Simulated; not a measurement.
## Molecular dynamics, with input and output: AlNH6 (part 1 of 5)

- system: AlNH6
- method: RKS PBE/def2-SVPD

It belongs to a series of runs on one base structure; here: dynamics from the highest image of the converged band. Figures and captions count atoms from 1; the log counts them from 0 in places.

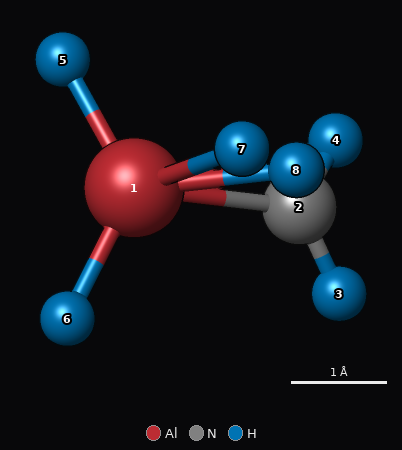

Figure 1. The starting structure (ball-and-stick view, seen at a tilt; atoms are numbered from 1 in the order of the input). Sticks mark near contacts.

Input
```yaml
crystal:
  periodic: [false, false, false]
  atoms:
    - { symbol: Al, position_ang: [-0.035164, 0.224951, 0.129182] }
    - { symbol: "N", position_ang: [-0.017902, 0.052416, 2.055975] }
    - { symbol: H, position_ang: [-0.812324, -0.306185, 2.591452] }
    - { symbol: H, position_ang: [0.848626, -0.107788, 2.576098] }
    - { symbol: H, position_ang: [1.407194, 0.111996, -0.543434] }
    - { symbol: H, position_ang: [-1.419637, -0.18284, -0.550596] }
    - { symbol: H, position_ang: [-0.222312, 1.95203, 0.689041] }
    - { symbol: H, position_ang: [-0.163683, 1.37862, 1.518684] }
basis:
  gaussian: { orbitals: def2-SVPD }
hamiltonian:
  xc: pbe
md:
  timestep: 0.5
  n_steps: 200
  ensemble: nve
  temperature: 100.0
  initial_velocities: maxwell_boltzmann
  seed: 4054
```

Command:
```bash
dft run input.yaml --threads 2 --pin off --max-ram 3072MiB --backend cpu --events-out ev --progress --plain --runs-dir out
```

Output
```
Engine: dft, aarch64-unknown-linux-gnu
Functional definition: PBE
  parameter kappa = 0.804
  parameter beta = 0.06672455060314922
  exchange = pbe_x(kappa = kappa, mu = beta*pi^2/3)
  correlation = pbe_c(beta = beta)
788 factors; their error is unknown
mean field evaluation 1: about -8167.2590 eV, gradient 6.0e1 eV
mean field evaluation 2: about -8137.4577 eV, gradient 1.2e2 eV
mean field evaluation 4: about -8174.7698 eV, gradient 3.3e0 eV
mean field evaluation 8: about -8174.8264 eV, gradient 2.0e-2 eV
mean field evaluation 16: about -8174.7826 eV, gradient 7.3e-6 eV
mean field -8174.78262775 eV, -300.4177205030 hartree, gradient 7.4e-6 eV, S^2 0.000000; 0 other end points of the search recorded, 0 dependent functions left out
the calculation of the forces begins
reference -8174.78267776 eV, -300.4177223411 hartree; 13, 13 occupied and 79, 79 virtual orbitals, 788 factors
md step     0: t =     0.00 fs  T =   100.0 K  F+E_penalty+E_count = -8174.78262775 eV  E_kin = 0.077556 eV  conserved = -8174.70507175 eV  (25 SCF iters)
these checks for a lower state are left out or cut short: starts, cluster_reference, orbital_swaps, neighbouring_geometries, increment
788 factors; their error is unknown
mean field -8174.78069454 eV, -300.4176494591 hartree, gradient 2.3e-5 eV, S^2 0.000000; 0 other end points of the search recorded, 0 dependent functions left out
the calculation of the forces begins
reference -8174.78074449 eV, -300.4176512945 hartree; 13, 13 occupied and 79, 79 virtual orbitals, 788 factors
md step     1: t =     0.50 fs  T =    97.5 K  F+E_penalty+E_count = -8174.78069454 eV  E_kin = 0.075656 eV  conserved = -8174.70503883 eV  (27 SCF iters)
[... from here on the SCF iterations and repeated set-up lines of each step are left out, up to the last step ...]
md step     2: t =     1.00 fs  T =    90.9 K  F+E_penalty+E_count = -8174.77542373 eV  E_kin = 0.070490 eV  conserved = -8174.70493394 eV  (27 SCF iters)
md step     3: t =     1.50 fs  T =    82.1 K  F+E_penalty+E_count = -8174.76847140 eV  E_kin = 0.063673 eV  conserved = -8174.70479824 eV  (27 SCF iters)
md step     4: t =     2.00 fs  T =    73.8 K  F+E_penalty+E_count = -8174.76195136 eV  E_kin = 0.057259 eV  conserved = -8174.70469213 eV  (27 SCF iters)
md step     5: t =     2.50 fs  T =    68.1 K  F+E_penalty+E_count = -8174.75751039 eV  E_kin = 0.052848 eV  conserved = -8174.70466239 eV  (27 SCF iters)
md step     6: t =     3.00 fs  T =    65.6 K  F+E_penalty+E_count = -8174.75562130 eV  E_kin = 0.050908 eV  conserved = -8174.70471358 eV  (27 SCF iters)
md step     7: t =     3.50 fs  T =    65.4 K  F+E_penalty+E_count = -8174.75551253 eV  E_kin = 0.050706 eV  conserved = -8174.70480665 eV  (27 SCF iters)
md step     8: t =     4.00 fs  T =    65.6 K  F+E_penalty+E_count = -8174.75575017 eV  E_kin = 0.050863 eV  conserved = -8174.70488685 eV  (27 SCF iters)
md step     9: t =     4.50 fs  T =    64.7 K  F+E_penalty+E_count = -8174.75507403 eV  E_kin = 0.050159 eV  conserved = -8174.70491544 eV  (27 SCF iters)
md step    10: t =     5.00 fs  T =    62.0 K  F+E_penalty+E_count = -8174.75300427 eV  E_kin = 0.048119 eV  conserved = -8174.70488568 eV  (27 SCF iters)
md step    11: t =     5.50 fs  T =    58.2 K  F+E_penalty+E_count = -8174.74996456 eV  E_kin = 0.045146 eV  conserved = -8174.70481866 eV  (27 SCF iters)
md step    12: t =     6.00 fs  T =    54.4 K  F+E_penalty+E_count = -8174.74697363 eV  E_kin = 0.042226 eV  conserved = -8174.70474717 eV  (28 SCF iters)
md step    13: t =     6.50 fs  T =    52.1 K  F+E_penalty+E_count = -8174.74513408 eV  E_kin = 0.040432 eV  conserved = -8174.70470220 eV  (28 SCF iters)
md step    14: t =     7.00 fs  T =    52.1 K  F+E_penalty+E_count = -8174.74514525 eV  E_kin = 0.040443 eV  conserved = -8174.70470247 eV  (28 SCF iters)
md step    15: t =     7.50 fs  T =    54.5 K  F+E_penalty+E_count = -8174.74699755 eV  E_kin = 0.042246 eV  conserved = -8174.70475142 eV  (28 SCF iters)
md step    16: t =     8.00 fs  T =    58.1 K  F+E_penalty+E_count = -8174.74991401 eV  E_kin = 0.045077 eV  conserved = -8174.70483682 eV  (28 SCF iters)
md step    17: t =     8.50 fs  T =    61.4 K  F+E_penalty+E_count = -8174.75254814 eV  E_kin = 0.047615 eV  conserved = -8174.70493276 eV  (28 SCF iters)
md step    18: t =     9.00 fs  T =    62.4 K  F+E_penalty+E_count = -8174.75340179 eV  E_kin = 0.048397 eV  conserved = -8174.70500481 eV  (26 SCF iters)
md step    19: t =     9.50 fs  T =    59.8 K  F+E_penalty+E_count = -8174.75137158 eV  E_kin = 0.046352 eV  conserved = -8174.70502002 eV  (28 SCF iters)
md step    20: t =    10.00 fs  T =    53.2 K  F+E_penalty+E_count = -8174.74625905 eV  E_kin = 0.041298 eV  conserved = -8174.70496138 eV  (28 SCF iters)
md step    21: t =    10.50 fs  T =    44.1 K  F+E_penalty+E_count = -8174.73901693 eV  E_kin = 0.034175 eV  conserved = -8174.70484189 eV  (28 SCF iters)
md step    22: t =    11.00 fs  T =    34.6 K  F+E_penalty+E_count = -8174.73152724 eV  E_kin = 0.026821 eV  conserved = -8174.70470669 eV  (28 SCF iters)
md step    23: t =    11.50 fs  T =    27.4 K  F+E_penalty+E_count = -8174.72589498 eV  E_kin = 0.021280 eV  conserved = -8174.70461483 eV  (28 SCF iters)
md step    24: t =    12.00 fs  T =    24.4 K  F+E_penalty+E_count = -8174.72354568 eV  E_kin = 0.018939 eV  conserved = -8174.70460627 eV  (28 SCF iters)
md step    25: t =    12.50 fs  T =    25.7 K  F+E_penalty+E_count = -8174.72462030 eV  E_kin = 0.019943 eV  conserved = -8174.70467685 eV  (28 SCF iters)
md step    26: t =    13.00 fs  T =    30.0 K  F+E_penalty+E_count = -8174.72803593 eV  E_kin = 0.023254 eV  conserved = -8174.70478200 eV  (28 SCF iters)
md step    27: t =    13.50 fs  T =    35.2 K  F+E_penalty+E_count = -8174.73216000 eV  E_kin = 0.027294 eV  conserved = -8174.70486553 eV  (28 SCF iters)
md step    28: t =    14.00 fs  T =    39.7 K  F+E_penalty+E_count = -8174.73566867 eV  E_kin = 0.030777 eV  conserved = -8174.70489118 eV  (28 SCF iters)
md step    29: t =    14.50 fs  T =    42.9 K  F+E_penalty+E_count = -8174.73811574 eV  E_kin = 0.033259 eV  conserved = -8174.70485686 eV  (28 SCF iters)
md step    30: t =    15.00 fs  T =    45.4 K  F+E_penalty+E_count = -8174.73999273 eV  E_kin = 0.035207 eV  conserved = -8174.70478606 eV  (28 SCF iters)
md step    31: t =    15.50 fs  T =    48.6 K  F+E_penalty+E_count = -8174.74237552 eV  E_kin = 0.037663 eV  conserved = -8174.70471288 eV  (28 SCF iters)
md step    32: t =    16.00 fs  T =    53.8 K  F+E_penalty+E_count = -8174.74639746 eV  E_kin = 0.041731 eV  conserved = -8174.70466648 eV  (28 SCF iters)
md step    33: t =    16.50 fs  T =    62.1 K  F+E_penalty+E_count = -8174.75278676 eV  E_kin = 0.048124 eV  conserved = -8174.70466252 eV  (28 SCF iters)
md step    34: t =    17.00 fs  T =    73.4 K  F+E_penalty+E_count = -8174.76161148 eV  E_kin = 0.056911 eV  conserved = -8174.70470059 eV  (28 SCF iters)
md step    35: t =    17.50 fs  T =    87.1 K  F+E_penalty+E_count = -8174.77228318 eV  E_kin = 0.067518 eV  conserved = -8174.70476505 eV  (28 SCF iters)
md step    36: t =    18.00 fs  T =   101.8 K  F+E_penalty+E_count = -8174.78380790 eV  E_kin = 0.078980 eV  conserved = -8174.70482819 eV  (28 SCF iters)
md step    37: t =    18.50 fs  T =   116.5 K  F+E_penalty+E_count = -8174.79522997 eV  E_kin = 0.090373 eV  conserved = -8174.70485656 eV  (26 SCF iters)
md step    38: t =    19.00 fs  T =   130.7 K  F+E_penalty+E_count = -8174.80616458 eV  E_kin = 0.101344 eV  conserved = -8174.70482071 eV  (28 SCF iters)
md step    39: t =    19.50 fs  T =   145.1 K  F+E_penalty+E_count = -8174.81725191 eV  E_kin = 0.112542 eV  conserved = -8174.70470993 eV  (28 SCF iters)
md step    40: t =    20.00 fs  T =   162.2 K  F+E_penalty+E_count = -8174.83030983 eV  E_kin = 0.125765 eV  conserved = -8174.70454508 eV  (28 SCF iters)
md step    41: t =    20.50 fs  T =   185.2 K  F+E_penalty+E_count = -8174.84799877 eV  E_kin = 0.143618 eV  conserved = -8174.70438035 eV  (28 SCF iters)
md step    42: t =    21.00 fs  T =   217.5 K  F+E_penalty+E_count = -8174.87299401 eV  E_kin = 0.168708 eV  conserved = -8174.70428617 eV  (27 SCF iters)
md step    43: t =    21.50 fs  T =   261.2 K  F+E_penalty+E_count = -8174.90693579 eV  E_kin = 0.202615 eV  conserved = -8174.70432075 eV  (27 SCF iters)
md step    44: t =    22.00 fs  T =   316.0 K  F+E_penalty+E_count = -8174.94958284 eV  E_kin = 0.245070 eV  conserved = -8174.70451254 eV  (27 SCF iters)
md step    45: t =    22.50 fs  T =   378.5 K  F+E_penalty+E_count = -8174.99844765 eV  E_kin = 0.293584 eV  conserved = -8174.70486316 eV  (27 SCF iters)
md step    46: t =    23.00 fs  T =   442.9 K  F+E_penalty+E_count = -8175.04888185 eV  E_kin = 0.343526 eV  conserved = -8174.70535617 eV  (27 SCF iters)
md step    47: t =    23.50 fs  T =   501.0 K  F+E_penalty+E_count = -8175.09449861 eV  E_kin = 0.388563 eV  conserved = -8174.70593519 eV  (27 SCF iters)
md step    48: t =    24.00 fs  T =   543.9 K  F+E_penalty+E_count = -8175.12824290 eV  E_kin = 0.421811 eV  conserved = -8174.70643192 eV  (27 SCF iters)
md step    49: t =    24.50 fs  T =   565.4 K  F+E_penalty+E_count = -8175.14501435 eV  E_kin = 0.438493 eV  conserved = -8174.70652137 eV  (27 SCF iters)
md step    50: t =    25.00 fs  T =   567.8 K  F+E_penalty+E_count = -8175.14623476 eV  E_kin = 0.440361 eV  conserved = -8174.70587379 eV  (27 SCF iters)
md step    51: t =    25.50 fs  T =   566.4 K  F+E_penalty+E_count = -8175.14388792 eV  E_kin = 0.439292 eV  conserved = -8174.70459611 eV  (27 SCF iters)
md step    52: t =    26.00 fs  T =   585.9 K  F+E_penalty+E_count = -8175.15796192 eV  E_kin = 0.454418 eV  conserved = -8174.70354429 eV  (27 SCF iters)
md step    53: t =    26.50 fs  T =   644.8 K  F+E_penalty+E_count = -8175.20383844 eV  E_kin = 0.500095 eV  conserved = -8174.70374331 eV  (27 SCF iters)
md step    54: t =    27.00 fs  T =   738.8 K  F+E_penalty+E_count = -8175.27823308 eV  E_kin = 0.572993 eV  conserved = -8174.70524029 eV  (26 SCF iters)
md step    55: t =    27.50 fs  T =   840.6 K  F+E_penalty+E_count = -8175.35890343 eV  E_kin = 0.651929 eV  conserved = -8174.70697424 eV  (26 SCF iters)
md step    56: t =    28.00 fs  T =   917.8 K  F+E_penalty+E_count = -8175.41966855 eV  E_kin = 0.711781 eV  conserved = -8174.70788734 eV  (25 SCF iters)
md step    57: t =    28.50 fs  T =   951.8 K  F+E_penalty+E_count = -8175.44589492 eV  E_kin = 0.738173 eV  conserved = -8174.70772203 eV  (24 SCF iters)
md step    58: t =    29.00 fs  T =   944.1 K  F+E_penalty+E_count = -8175.43902184 eV  E_kin = 0.732180 eV  conserved = -8174.70684165 eV  (26 SCF iters)
md step    59: t =    29.50 fs  T =   910.4 K  F+E_penalty+E_count = -8175.41177672 eV  E_kin = 0.706036 eV  conserved = -8174.70574073 eV  (26 SCF iters)
md step    60: t =    30.00 fs  T =   871.7 K  F+E_penalty+E_count = -8175.38084920 eV  E_kin = 0.676070 eV  conserved = -8174.70477909 eV  (26 SCF iters)
md step    61: t =    30.50 fs  T =   847.2 K  F+E_penalty+E_count = -8175.36121538 eV  E_kin = 0.657076 eV  conserved = -8174.70413939 eV  (26 SCF iters)
md step    62: t =    31.00 fs  T =   849.9 K  F+E_penalty+E_count = -8175.36305572 eV  E_kin = 0.659185 eV  conserved = -8174.70387028 eV  (26 SCF iters)
md step    63: t =    31.50 fs  T =   885.6 K  F+E_penalty+E_count = -8175.39077472 eV  E_kin = 0.686831 eV  conserved = -8174.70394330 eV  (26 SCF iters)
md step    64: t =    32.00 fs  T =   952.8 K  F+E_penalty+E_count = -8175.44329714 eV  E_kin = 0.738990 eV  conserved = -8174.70430742 eV  (26 SCF iters)
md step    65: t =    32.50 fs  T =  1044.3 K  F+E_penalty+E_count = -8175.51481928 eV  E_kin = 0.809892 eV  conserved = -8174.70492754 eV  (26 SCF iters)
md step    66: t =    33.00 fs  T =  1147.1 K  F+E_penalty+E_count = -8175.59545619 eV  E_kin = 0.889675 eV  conserved = -8174.70578112 eV  (26 SCF iters)
md step    67: t =    33.50 fs  T =  1244.3 K  F+E_penalty+E_count = -8175.67184464 eV  E_kin = 0.965046 eV  conserved = -8174.70679832 eV  (26 SCF iters)
md step    68: t =    34.00 fs  T =  1316.3 K  F+E_penalty+E_count = -8175.72861249 eV  E_kin = 1.020862 eV  conserved = -8174.70775008 eV  (26 SCF iters)
md step    69: t =    34.50 fs  T =  1346.3 K  F+E_penalty+E_count = -8175.75228075 eV  E_kin = 1.044115 eV  conserved = -8174.70816587 eV  (26 SCF iters)
md step    70: t =    35.00 fs  T =  1329.3 K  F+E_penalty+E_count = -8175.73847326 eV  E_kin = 1.030985 eV  conserved = -8174.70748776 eV  (26 SCF iters)
md step    71: t =    35.50 fs  T =  1281.6 K  F+E_penalty+E_count = -8175.69959861 eV  E_kin = 0.993940 eV  conserved = -8174.70565892 eV  (26 SCF iters)
md step    72: t =    36.00 fs  T =  1238.7 K  F+E_penalty+E_count = -8175.66438459 eV  E_kin = 0.960653 eV  conserved = -8174.70373147 eV  (26 SCF iters)
md step    73: t =    36.50 fs  T =  1235.8 K  F+E_penalty+E_count = -8175.66171466 eV  E_kin = 0.958403 eV  conserved = -8174.70331142 eV  (26 SCF iters)
md step    74: t =    37.00 fs  T =  1280.3 K  F+E_penalty+E_count = -8175.69778042 eV  E_kin = 0.992954 eV  conserved = -8174.70482681 eV  (26 SCF iters)
md step    75: t =    37.50 fs  T =  1345.1 K  F+E_penalty+E_count = -8175.75015569 eV  E_kin = 1.043187 eV  conserved = -8174.70696916 eV  (26 SCF iters)
md step    76: t =    38.00 fs  T =  1389.9 K  F+E_penalty+E_count = -8175.78615392 eV  E_kin = 1.077941 eV  conserved = -8174.70821285 eV  (24 SCF iters)
md step    77: t =    38.50 fs  T =  1388.8 K  F+E_penalty+E_count = -8175.78524505 eV  E_kin = 1.077127 eV  conserved = -8174.70811815 eV  (26 SCF iters)
md step    78: t =    39.00 fs  T =  1340.5 K  F+E_penalty+E_count = -8175.74678263 eV  E_kin = 1.039637 eV  conserved = -8174.70714595 eV  (26 SCF iters)
md step    79: t =    39.50 fs  T =  1261.3 K  F+E_penalty+E_count = -8175.68416948 eV  E_kin = 0.978231 eV  conserved = -8174.70593829 eV  (26 SCF iters)
md step    80: t =    40.00 fs  T =  1173.9 K  F+E_penalty+E_count = -8175.61537477 eV  E_kin = 0.910448 eV  conserved = -8174.70492692 eV  (26 SCF iters)
md step    81: t =    40.50 fs  T =  1098.2 K  F+E_penalty+E_count = -8175.55603903 eV  E_kin = 0.851751 eV  conserved = -8174.70428835 eV  (26 SCF iters)
md step    82: t =    41.00 fs  T =  1047.4 K  F+E_penalty+E_count = -8175.51634224 eV  E_kin = 0.812311 eV  conserved = -8174.70403133 eV  (26 SCF iters)
md step    83: t =    41.50 fs  T =  1026.9 K  F+E_penalty+E_count = -8175.50052805 eV  E_kin = 0.796427 eV  conserved = -8174.70410075 eV  (26 SCF iters)
md step    84: t =    42.00 fs  T =  1035.5 K  F+E_penalty+E_count = -8175.50756855 eV  E_kin = 0.803116 eV  conserved = -8174.70445260 eV  (26 SCF iters)
md step    85: t =    42.50 fs  T =  1066.0 K  F+E_penalty+E_count = -8175.53183954 eV  E_kin = 0.826762 eV  conserved = -8174.70507720 eV  (26 SCF iters)
md step    86: t =    43.00 fs  T =  1105.6 K  F+E_penalty+E_count = -8175.56344864 eV  E_kin = 0.857489 eV  conserved = -8174.70595921 eV  (26 SCF iters)
md step    87: t =    43.50 fs  T =  1137.1 K  F+E_penalty+E_count = -8175.58882752 eV  E_kin = 0.881855 eV  conserved = -8174.70697272 eV  (26 SCF iters)
md step    88: t =    44.00 fs  T =  1141.6 K  F+E_penalty+E_count = -8175.59311345 eV  E_kin = 0.885358 eV  conserved = -8174.70775522 eV  (26 SCF iters)
md step    89: t =    44.50 fs  T =  1106.7 K  F+E_penalty+E_count = -8175.56598429 eV  E_kin = 0.858276 eV  conserved = -8174.70770796 eV  (26 SCF iters)
md step    90: t =    45.00 fs  T =  1036.6 K  F+E_penalty+E_count = -8175.51038057 eV  E_kin = 0.803983 eV  conserved = -8174.70639719 eV  (26 SCF iters)
md step    91: t =    45.50 fs  T =   958.6 K  F+E_penalty+E_count = -8175.44777484 eV  E_kin = 0.743447 eV  conserved = -8174.70432793 eV  (26 SCF iters)
md step    92: t =    46.00 fs  T =   910.8 K  F+E_penalty+E_count = -8175.40944436 eV  E_kin = 0.706342 eV  conserved = -8174.70310272 eV  (26 SCF iters)
md step    93: t =    46.50 fs  T =   914.5 K  F+E_penalty+E_count = -8175.41317077 eV  E_kin = 0.709225 eV  conserved = -8174.70394554 eV  (26 SCF iters)
md step    94: t =    47.00 fs  T =   954.4 K  F+E_penalty+E_count = -8175.44632289 eV  E_kin = 0.740161 eV  conserved = -8174.70616185 eV  (26 SCF iters)
md step    95: t =    47.50 fs  T =   989.9 K  F+E_penalty+E_count = -8175.47564411 eV  E_kin = 0.767693 eV  conserved = -8174.70795107 eV  (24 SCF iters)
md step    96: t =    48.00 fs  T =   986.0 K  F+E_penalty+E_count = -8175.47298158 eV  E_kin = 0.764689 eV  conserved = -8174.70829275 eV  (26 SCF iters)
md step    97: t =    48.50 fs  T =   933.1 K  F+E_penalty+E_count = -8175.43111228 eV  E_kin = 0.723696 eV  conserved = -8174.70741659 eV  (26 SCF iters)
md step    98: t =    49.00 fs  T =   845.2 K  F+E_penalty+E_count = -8175.36161709 eV  E_kin = 0.655536 eV  conserved = -8174.70608081 eV  (26 SCF iters)
md step    99: t =    49.50 fs  T =   746.7 K  F+E_penalty+E_count = -8175.28404693 eV  E_kin = 0.579131 eV  conserved = -8174.70491574 eV  (26 SCF iters)
md step   100: t =    50.00 fs  T =   660.1 K  F+E_penalty+E_count = -8175.21619280 eV  E_kin = 0.511985 eV  conserved = -8174.70420820 eV  (26 SCF iters)
md step   101: t =    50.50 fs  T =   599.9 K  F+E_penalty+E_count = -8175.16925495 eV  E_kin = 0.465296 eV  conserved = -8174.70395917 eV  (26 SCF iters)
md step   102: t =    51.00 fs  T =   571.6 K  F+E_penalty+E_count = -8175.14738798 eV  E_kin = 0.443346 eV  conserved = -8174.70404196 eV  (27 SCF iters)
md step   103: t =    51.50 fs  T =   573.8 K  F+E_penalty+E_count = -8175.14936849 eV  E_kin = 0.445020 eV  conserved = -8174.70434809 eV  (28 SCF iters)
md step   104: t =    52.00 fs  T =   600.0 K  F+E_penalty+E_count = -8175.17021257 eV  E_kin = 0.465363 eV  conserved = -8174.70485004 eV  (28 SCF iters)
md step   105: t =    52.50 fs  T =   639.8 K  F+E_penalty+E_count = -8175.20175826 eV  E_kin = 0.496189 eV  conserved = -8174.70556884 eV  (27 SCF iters)
md step   106: t =    53.00 fs  T =   678.5 K  F+E_penalty+E_count = -8175.23266950 eV  E_kin = 0.526201 eV  conserved = -8174.70646834 eV  (27 SCF iters)
md step   107: t =    53.50 fs  T =   699.0 K  F+E_penalty+E_count = -8175.24940732 eV  E_kin = 0.542084 eV  conserved = -8174.70732283 eV  (27 SCF iters)
md step   108: t =    54.00 fs  T =   686.5 K  F+E_penalty+E_count = -8175.24005598 eV  E_kin = 0.532408 eV  conserved = -8174.70764822 eV  (27 SCF iters)
md step   109: t =    54.50 fs  T =   637.9 K  F+E_penalty+E_count = -8175.20164708 eV  E_kin = 0.494735 eV  conserved = -8174.70691233 eV  (27 SCF iters)
md step   110: t =    55.00 fs  T =   570.2 K  F+E_penalty+E_count = -8175.14736266 eV  E_kin = 0.442201 eV  conserved = -8174.70516129 eV  (26 SCF iters)
md step   111: t =    55.50 fs  T =   517.1 K  F+E_penalty+E_count = -8175.10456120 eV  E_kin = 0.401028 eV  conserved = -8174.70353288 eV  (26 SCF iters)
md step   112: t =    56.00 fs  T =   508.1 K  F+E_penalty+E_count = -8175.09755019 eV  E_kin = 0.394053 eV  conserved = -8174.70349707 eV  (26 SCF iters)
md step   113: t =    56.50 fs  T =   543.7 K  F+E_penalty+E_count = -8175.12681144 eV  E_kin = 0.421649 eV  conserved = -8174.70516220 eV  (27 SCF iters)
md step   114: t =    57.00 fs  T =   593.8 K  F+E_penalty+E_count = -8175.16760572 eV  E_kin = 0.460540 eV  conserved = -8174.70706548 eV  (25 SCF iters)
```

Cost: the PBE/def2-SVPD dynamics run behind this (8 atoms in its input) took 3 min (wall time) on 2 threads of Arm Neoverse V2, with a peak memory of 0.14 GiB. The host was shared, and the program was a development build.
